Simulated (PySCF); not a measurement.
```xyz
19
charge 0, multiplicity 1
C    -1.9888    1.5194   -0.1633
N    -1.6244    0.2472    0.2270
C    -1.2508   -0.6416   -0.7661
O    -1.5537   -0.5791   -1.9812
C    -0.0821   -1.5004   -0.3289
C     1.1792   -0.9500   -0.9564
O     1.3426    0.3700   -0.6073
C     1.9468    0.5375    0.6944
H    -1.1673    2.1701   -0.4287
H    -2.5470    1.9590    0.6347
H    -2.7354    1.3831   -1.0356
H    -1.5860   -0.0687    1.1739
H     0.1732   -1.4260    0.7036
H    -0.2189   -2.4588   -0.7934
H     1.2575   -0.9002   -2.0862
H     1.9483   -1.6036   -0.5984
H     1.2742    0.1133    1.4979
H     2.8716   -0.0793    0.7219
H     2.2327    1.5591    0.7909
```

Geometry: a frame of a GFN2-xTB molecular-dynamics simulation, not a minimum.

Work out the structure from the coordinates.

The molecule is C5H11NO2. SMILES: `CNC(=O)CCOC`. It has no ring. Among its groups: ether, amide. Coordination, clear cases only: 4 C tetrahedral; 1 N trigonal planar; 1 O bent.

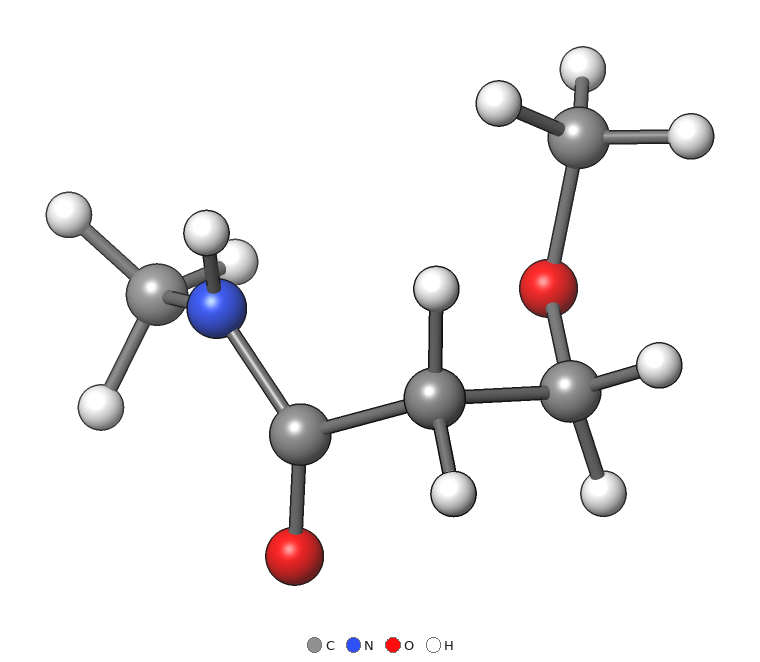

The PBE0/pcSseg-1 NMR shielding run behind this (19 atoms in its input) took 77 s of wall time on one thread (processor not recorded).
